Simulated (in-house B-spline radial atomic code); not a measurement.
System: the curium ion Cm¹⁸⁺, configuration [Xe] 4f14 5d10. Level of theory: Dirac-Hartree-Fock, average of configuration, Fermi nucleus, basis-set limit. Computed with an in-house B-spline radial code.

```
Z = 96
electrons = 78.0
configuration = [Xe] 4f14 5d10
hamiltonian = dirac
method = hf
spin_polarised = False
nucleus = fermi
rms_radius = 5.815319278795736
mass_number = 247
atomic_mass = 247.070352678
speed_of_light = 137.035999084
```

Wanted: the large and small radial components of the 5p1/2 spinor.

The spinor has κ = 1: the large component has l = 1 and 3 radial nodes (r = 0.0489, 0.146 and 0.348 bohr), the small one has l = 0. The small component carries 0.13 % of the norm; ⟨r⟩ = 0.627 bohr and the eigenvalue is −673.0 eV.

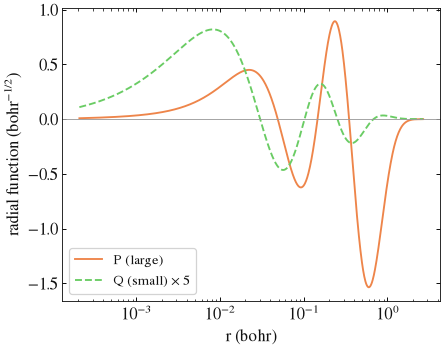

Timing: a run of the calculation behind this took 1.1 s of wall time on one thread (processor not recorded).
